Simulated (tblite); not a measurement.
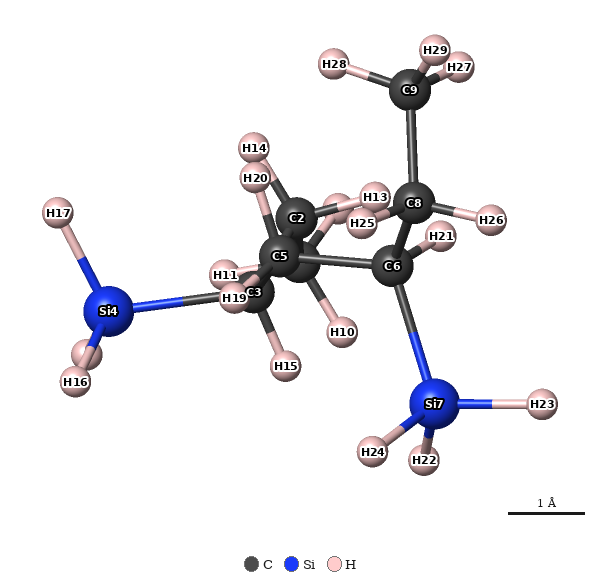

Figure 1. The input geometry (ball-and-stick view, seen at a tilt; atoms are numbered from 1 in the order of the input). Bond lengths as drawn: C–C 1.52 to 1.57 Å, C–H 1.08 to 1.11 Å, C–Si 1.93 to 1.95 Å and H–Si 1.47 to 1.49 Å.

Run report: C₇H₂₀Si₂, geometry relaxation (part 1 of 2)

The run: geometry relaxation of C₇H₂₀Si₂. Method and program: GFN2-xTB geometry optimisation, gas phase (tblite 0.8.0).

**The input**
```
{"job": {"xc": "GFN2-xTB", "basis": "xTB", "kind": "relax"}, "charge": 0, "multiplicity": 1}
C      2.721100    -0.720100     1.743600
C      1.522700     0.105800     1.230300
C      1.271900    -0.057100    -0.276300
Si     2.608500     0.829800    -1.380500
C     -0.160300     0.465700    -0.648900
C     -1.356600    -0.401800    -0.163700
Si    -1.504700    -2.083900    -1.106800
C     -2.681800     0.390800    -0.245800
C     -2.785000     1.524200     0.756200
H      2.588200    -1.777100     1.497800
H      3.657400    -0.368500     1.325900
H      2.780200    -0.639700     2.835900
H      0.648100    -0.227800     1.819700
H      1.686000     1.155700     1.495800
H      1.339600    -1.103700    -0.545600
H      2.266100     0.628500    -2.791800
H      2.625900     2.275900    -1.050300
H      3.940200     0.222500    -1.096700
H     -0.243700     0.574800    -1.741600
H     -0.243400     1.486200    -0.250000
H     -1.206700    -0.673100     0.891700
H     -0.280300    -2.893600    -0.886000
H     -2.674700    -2.823700    -0.571500
H     -1.687100    -1.827100    -2.553900
H     -2.828400     0.786700    -1.260500
H     -3.541700    -0.290800    -0.053100
H     -2.606500     1.174900     1.774400
H     -2.081600     2.331300     0.540100
H     -3.793100     1.962900     0.722600
```

The first line tells a small driver script what to run in tblite; the rest is the geometry in Å.

Run as:
```bash
OMP_NUM_THREADS=1 python <driver script> task.json out
```

**The program's output**
```
step      E/eV     max force
  0    -779.33674    1.060
  1    -779.38366    0.372
  2    -779.40516    0.276
  3    -779.42401    0.391
  4    -779.43461    0.250
  5    -779.44100    0.201
  6    -779.44579    0.213
  7    -779.45026    0.163
  8    -779.45348    0.123
  9    -779.45587    0.093
 10    -779.45818    0.107
 11    -779.46049    0.123
 12    -779.46232    0.101
 13    -779.46363    0.073
 14    -779.46479    0.072
 15    -779.46598    0.097
 16    -779.46687    0.077
 17    -779.46729    0.033
 18    -779.46729    0.033
 19    -779.46741    0.025
 20    -779.46770    0.026
 21    -779.46779    0.025
 22    -779.46799    0.021
 23    -779.46811    0.021
 24    -779.46825    0.021
 25    -779.46835    0.021
 26    -779.46843    0.018
 27    -779.46850    0.018
 28    -779.46858    0.022
 29    -779.46866    0.021
 30    -779.46876    0.022
 31    -779.46887    0.019
 32    -779.46900    0.026
 33    -779.46915    0.030
 34    -779.46933    0.030
 35    -779.46950    0.030
 36    -779.46966    0.022
 37    -779.46978    0.025
 38    -779.46990    0.025
 39    -779.47000    0.025
 40    -779.47010    0.026
 41    -779.47020    0.017
 42    -779.47029    0.021
 43    -779.47039    0.019
 44    -779.47050    0.023
 45    -779.47062    0.023
 46    -779.47073    0.021
 47    -779.47085    0.022
 48    -779.47095    0.023
 49    -779.47105    0.016
 50    -779.47113    0.019
 51    -779.47121    0.018
 52    -779.47129    0.021
 53    -779.47137    0.022
 54    -779.47145    0.021
 55    -779.47155    0.022
 56    -779.47167    0.027
 57    -779.47179    0.029
 58    -779.47189    0.018
 59    -779.47195    0.014
 60    -779.47200    0.014
 61    -779.47205    0.020
 62    -779.47210    0.016
 63    -779.47215    0.013
 64    -779.47219    0.014
 65    -779.47224    0.016
 66    -779.47229    0.017
 67    -779.47235    0.013
 68    -779.47240    0.017
 69    -779.47246    0.017
 70    -779.47252    0.018
 71    -779.47257    0.013
 72    -779.47261    0.013
 73    -779.47264    0.010
 74    -779.47266    0.010
 75    -779.47269    0.009
 76    -779.47271    0.011
 77    -779.47275    0.015
 78    -779.47280    0.016
 79    -779.47284    0.015
 80    -779.47289    0.014
 81    -779.47293    0.014
 82    -779.47299    0.021
 83    -779.47306    0.024
 84    -779.47312    0.018
 85    -779.47317    0.019
 86    -779.47322    0.018
 87    -779.47327    0.018
 88    -779.47332    0.015
 89    -779.47335    0.011
 90    -779.47338    0.009
 91    -779.47340    0.010
 92    -779.47342    0.008
 93    -779.47344    0.008
 94    -779.47346    0.010
 95    -779.47349    0.016
 96    -779.47353    0.019
 97    -779.47358    0.014
 98    -779.47362    0.011
 99    -779.47366    0.013
100    -779.47369    0.017
101    -779.47373    0.017
102    -779.47377    0.013
103    -779.47381    0.012
104    -779.47385    0.012
105    -779.47388    0.013
106    -779.47391    0.008
107    -779.47392    0.007
108    -779.47393    0.008
109    -779.47395    0.009
110    -779.47396    0.009
111    -779.47398    0.009
112    -779.47400    0.010
113    -779.47402    0.010
114    -779.47404    0.007
115    -779.47405    0.007
116    -779.47406    0.007
117    -779.47408    0.013
118    -779.47410    0.015
119    -779.47412    0.011
120    -779.47414    0.009
121    -779.47416    0.009
122    -779.47418    0.011
123    -779.47422    0.014
124    -779.47426    0.016
125    -779.47430    0.012
126    -779.47435    0.015
127    -779.47440    0.015
128    -779.47446    0.012
129    -779.47451    0.016
130    -779.47455    0.013
131    -779.47458    0.010
132    -779.47461    0.013
133    -779.47463    0.014
134    -779.47467    0.017
135    -779.47470    0.015
136    -779.47473    0.009
137    -779.47475    0.009
138    -779.47477    0.010
139    -779.47479    0.012
140    -779.47482    0.011
141    -779.47484    0.011
142    -779.47486    0.010
143    -779.47488    0.008
144    -779.47490    0.008
145    -779.47492    0.007
146    -779.47494    0.009
147    -779.47496    0.012
148    -779.47498    0.010
149    -779.47500    0.009
150    -779.47502    0.009
151    -779.47504    0.009
152    -779.47506    0.011
153    -779.47509    0.013
154    -779.47512    0.011
155    -779.47516    0.012
156    -779.47520    0.012
157    -779.47524    0.013
158    -779.47528    0.013
159    -779.47532    0.014
160    -779.47538    0.015
161    -779.47549    0.020
162    -779.47563    0.024
163    -779.47583    0.030
164    -779.47604    0.030
165    -779.47623    0.035
166    -779.47648    0.039
167    -779.47673    0.030
168    -779.47711    0.028
169    -779.47740    0.029
170    -779.47798    0.047
171    -779.47848    0.062
172    -779.47878    0.094
173    -779.47950    0.056
174    -779.48021    0.048
175    -779.48100    0.055
176    -779.48142    0.044
177    -779.48181    0.045
178    -779.48221    0.044
179    -779.48266    0.066
180    -779.48321    0.048
181    -779.48366    0.054
182    -779.48418    0.041
183    -779.48465    0.056
184    -779.48524    0.047
185    -779.48570    0.049
186    -779.48613    0.043
187    -779.48660    0.051
188    -779.48713    0.056
189    -779.48781    0.062
190    -779.48842    0.048
191    -779.48902    0.060
192    -779.48951    0.056
193    -779.48990    0.034
194    -779.49014    0.032
195    -779.49037    0.033
196    -779.49064    0.032
197    -779.49092    0.035
198    -779.49117    0.030
199    -779.49138    0.035
200    -779.49156    0.028
201    -779.49175    0.026
202    -779.49193    0.029
203    -779.49211    0.030
204    -779.49231    0.031
205    -779.49254    0.032
206    -779.49280    0.030
207    -779.49308    0.033
208    -779.49336    0.042
209    -779.49364    0.036
210    -779.49391    0.033
211    -779.49417    0.028
212    -779.49441    0.025
213    -779.49463    0.025
214    -779.49483    0.028
215    -779.49501    0.030
216    -779.49520    0.027
217    -779.49542    0.028
218    -779.49565    0.024
219    -779.49585    0.027
220    -779.49605    0.029
221    -779.49627    0.029
222    -779.49654    0.030
223    -779.49682    0.034
224    -779.49709    0.030
225    -779.49733    0.029
226    -779.49757    0.028
227    -779.49780    0.026
228    -779.49802    0.032
229    -779.49818    0.029
230    -779.49830    0.023
231    -779.49840    0.024
232    -779.49852    0.024
233    -779.49867    0.036
234    -779.49884    0.034
235    -779.49897    0.031
236    -779.49909    0.030
237    -779.49921    0.031
238    -779.49936    0.044
239    -779.49953    0.042
240    -779.49969    0.024
241    -779.49982    0.024
242    -779.49994    0.026
243    -779.50005    0.021
244    -779.50017    0.021
245    -779.50029    0.022
246    -779.50039    0.017
247    -779.50045    0.014
248    -779.50050    0.016
249    -779.50056    0.017
250    -779.50063    0.018
251    -779.50069    0.018
252    -779.50074    0.014
253    -779.50077    0.015
254    -779.50080    0.012
255    -779.50083    0.013
256    -779.50086    0.014
257    -779.50090    0.014
258    -779.50094    0.017
259    -779.50098    0.013
260    -779.50103    0.013
261    -779.50106    0.010
262    -779.50108    0.011
263    -779.50110    0.008
264    -779.50112    0.009
265    -779.50114    0.009
266    -779.50116    0.007
267    -779.50117    0.007
268    -779.50118    0.008
269    -779.50119    0.009
270    -779.50120    0.008
271    -779.50121    0.008
272    -779.50122    0.008
273    -779.50123    0.006
274    -779.50124    0.005
275    -779.50125    0.005
276    -779.50125    0.005
277    -779.50126    0.004
278    -779.50127    0.004
279    -779.50127    0.004
280    -779.50128    0.005
281    -779.50128    0.005
282    -779.50129    0.004
283    -779.50129    0.004
284    -779.50130    0.004
285    -779.50130    0.004
286    -779.50130    0.005
287    -779.50131    0.005
288    -779.50131    0.005
289    -779.50132    0.005
290    -779.50132    0.004
```

**Trajectory as extended XYZ (Å, eV, eV/Å), 8 of the 12 frames kept, from step=0 to step=290**
```
29
Properties=species:S:1:pos:R:3:forces:R:3 step=0 energy=-779.33674
C     2.7211   -0.7201    1.7436   -0.4390   0.0920   0.1320
C     1.5227    0.1058    1.2303    0.2000  -0.4460   0.3690
C     1.2719   -0.0571   -0.2763   -0.4550   0.9060  -0.3100
Si    2.6085    0.8298   -1.3805   -0.0850  -0.1240   0.6100
C    -0.1603    0.4657   -0.6489    0.2800  -0.2060   0.0620
C    -1.3566   -0.4018   -0.1637    0.1360  -0.0320  -0.2130
Si   -1.5047   -2.0839   -1.1068    0.0880   0.1930   0.0360
C    -2.6818    0.3908   -0.2458   -0.2570  -0.5480  -0.1290
C    -2.7850    1.5242    0.7562   -0.2500   0.5060   0.1670
H     2.5882   -1.7771    1.4978    0.0480   0.1910  -0.0330
H     3.6574   -0.3685    1.3259    0.0220  -0.0030  -0.0820
H     2.7802   -0.6397    2.8359    0.0140   0.0100  -0.2580
H     0.6481   -0.2278    1.8197    0.1730   0.1000  -0.3770
H     1.6860    1.1557    1.4958   -0.0170  -0.0490  -0.1860
H     1.3396   -1.1037   -0.5456   -0.1610  -0.3940   0.1100
H     2.2661    0.6285   -2.7918    0.0210   0.0150   0.0610
H     2.6259    2.2759   -1.0503    0.0260  -0.3110  -0.0970
H     3.9402    0.2225   -1.0967   -0.3740   0.2320  -0.1380
H    -0.2437    0.5748   -1.7416    0.0750  -0.1570   0.2070
H    -0.2434    1.4862   -0.2500   -0.0250  -0.2500   0.0780
H    -1.2067   -0.6731    0.8917    0.0230   0.2140  -0.0910
H    -0.2803   -2.8936   -0.8860   -0.3120   0.1510  -0.0780
H    -2.6747   -2.8237   -0.5715    0.2720   0.1660  -0.1250
H    -1.6871   -1.8271   -2.5539    0.0410  -0.0710   0.2880
H    -2.8284    0.7867   -1.2605    0.1540  -0.0860   0.1630
H    -3.5417   -0.2908   -0.0531    0.5440   0.2050  -0.1110
H    -2.6065    1.1749    1.7744    0.0130  -0.0120  -0.1160
H    -2.0816    2.3313    0.5401   -0.0320  -0.1500   0.0390
H    -3.7931    1.9629    0.7226    0.2790  -0.1410   0.0220
29
Properties=species:S:1:pos:R:3:forces:R:3 step=52 energy=-779.47129
C     2.7233   -0.6981    1.7166    0.0030   0.0050  -0.0020
C     1.5119    0.0948    1.2443    0.0040  -0.0010   0.0050
C     1.2322   -0.0742   -0.2528    0.0010  -0.0040   0.0140
Si    2.5489    0.7708   -1.3468   -0.0110  -0.0090  -0.0050
C    -0.1548    0.4718   -0.6148    0.0040   0.0020   0.0010
C    -1.3329   -0.3878   -0.1404    0.0040  -0.0060  -0.0020
Si   -1.4514   -2.0362   -1.0987   -0.0030  -0.0060  -0.0020
C    -2.6537    0.3846   -0.2632   -0.0010  -0.0050  -0.0020
C    -2.7983    1.5181    0.7483   -0.0040   0.0000   0.0010
H     2.5914   -1.7565    1.4986    0.0020   0.0070   0.0070
H     3.6292   -0.3574    1.2222    0.0040   0.0040   0.0000
H     2.8577   -0.5831    2.7906   -0.0050  -0.0090  -0.0040
H     0.6439   -0.2386    1.8199   -0.0010   0.0030  -0.0070
H     1.6596    1.1545    1.4709    0.0030  -0.0030  -0.0020
H     1.2435   -1.1469   -0.4725   -0.0140   0.0020   0.0030
H     2.1643    0.5866   -2.7477    0.0090   0.0050  -0.0120
H     2.5895    2.2006   -1.0304    0.0070   0.0140   0.0010
H     3.8788    0.1958   -1.1470    0.0200  -0.0040  -0.0050
H    -0.2325    0.5812   -1.7007   -0.0040  -0.0010  -0.0050
H    -0.2361    1.4760   -0.1907   -0.0010   0.0020   0.0110
H    -1.1951   -0.6173    0.9220    0.0000   0.0100   0.0030
H    -0.2742   -2.8809   -0.8861   -0.0100  -0.0110  -0.0010
H    -2.6274   -2.7698   -0.6227    0.0020   0.0080   0.0000
H    -1.5897   -1.7527   -2.5289    0.0030  -0.0010   0.0020
H    -2.7395    0.7893   -1.2748    0.0000   0.0020   0.0000
H    -3.4880   -0.3064   -0.1175   -0.0040  -0.0060   0.0010
H    -2.6882    1.1410    1.7634    0.0000  -0.0140   0.0000
H    -2.0516    2.2921    0.5898   -0.0020   0.0050   0.0010
H    -3.7809    1.9766    0.6599   -0.0060   0.0080  -0.0030
```

The GFN2-xTB geometry optimisation behind this (29 atoms in its input) took 5.1 s of wall time on one thread of Arm Neoverse N1. The host was shared with other jobs.
